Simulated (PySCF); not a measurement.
## Electronic structure of C6H6ClSi (SMILES [SiH2]c1cccc(Cl)c1) (doublet) in real space

Input file:

```
{"job": {"kind": "epr", "basis": "pcH-1"}, "charge": 0, "multiplicity": 2}
Si     2.646437     0.137053    -0.102478
C      0.817283     0.013027    -0.029296
C      0.167026    -1.234596    -0.025147
C     -1.205961    -1.321438     0.005986
C     -1.990215    -0.174790     0.034114
C     -1.355784     1.060353     0.028800
Cl    -2.319492     2.503046     0.066456
C      0.016085     1.168640    -0.003646
H      3.289327     1.430331    -0.004952
H      3.448912    -1.065374    -0.015199
H      0.760989    -2.137127    -0.042485
H     -1.685989    -2.289226     0.009245
H     -3.065841    -0.235555     0.061500
H      0.476547     2.145182    -0.005065
```

Command:

```sh
OMP_NUM_THREADS=1 python probes_run.py task.json out
```

Geometry: GFN2-xTB.

These are results of UKS B3LYP, pcH-1 on C Cl H Si, non-relativistic, mean-field spin-orbit, GIAO in PySCF, not measurements.

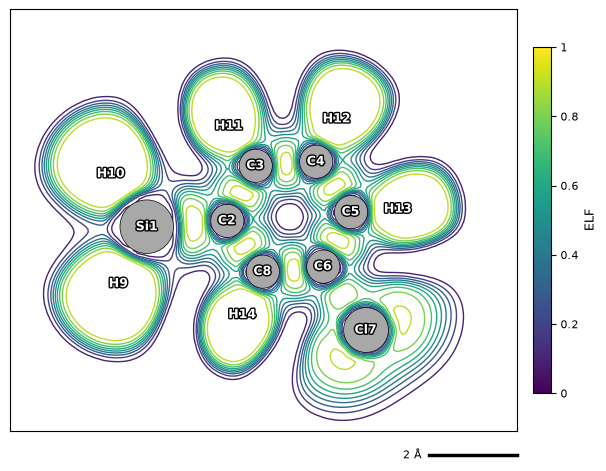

Figure 1. ELF on the molecular plane. Grey discs cover the atomic cores.

Interpret the plot.

Atoms in the plane: Si, C, Cl and H.
C–C (1.38 Å): the ELF peaks at about 0.95 between the atoms (localised, covalent bonding).
C–Cl (1.74 Å): the ELF peaks at about 0.90 between the atoms, as expected for a covalent bond.
C–Si (1.83 Å): the ELF peaks at about 0.95 between the atoms (a shared electron pair).
C–H (1.08 Å): the ELF climbs to about 1 towards the hydrogen, as it does in any bond to H; a covalent bond by its length.
Si–H (1.45 Å): the ELF climbs to about 1 towards the hydrogen.
The ELF also peaks beside Cl7, away from the bonds: non-bonding electrons, paired or unpaired.

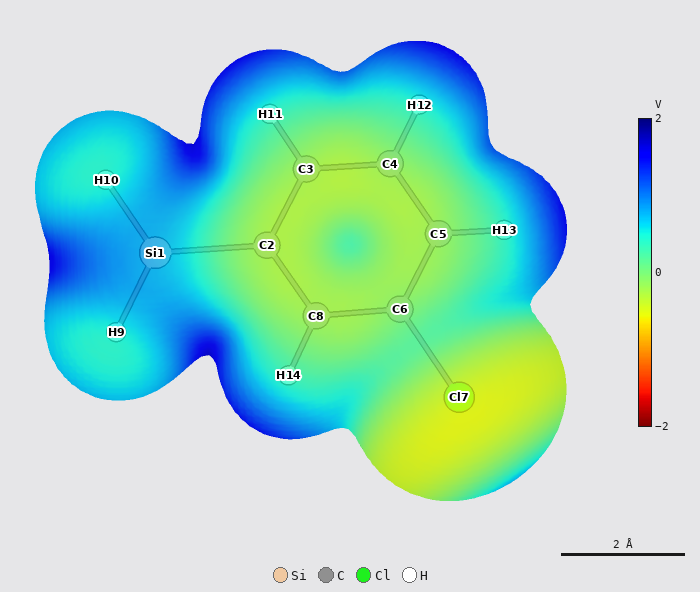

Figure 2. The molecular electrostatic potential painted on the density surface at 0.004 e/bohr³, seen across its widest extent; red is negative and blue positive.

Describe the electrostatic potential map.

The most negative region (about −0.5 V) lies over Cl7, the most positive (about +1.6 V) over Si1. Cl7 shows a σ-hole: about +0.7 V at the tip opposite its bond, against about −0.4 V on its flanks.

Time and hardware: the PySCF run behind this (14 atoms in its input) took 42 s of wall time on one thread of AMD EPYC 9R45, with a peak memory of 0.97 GiB. The host was shared with other jobs.
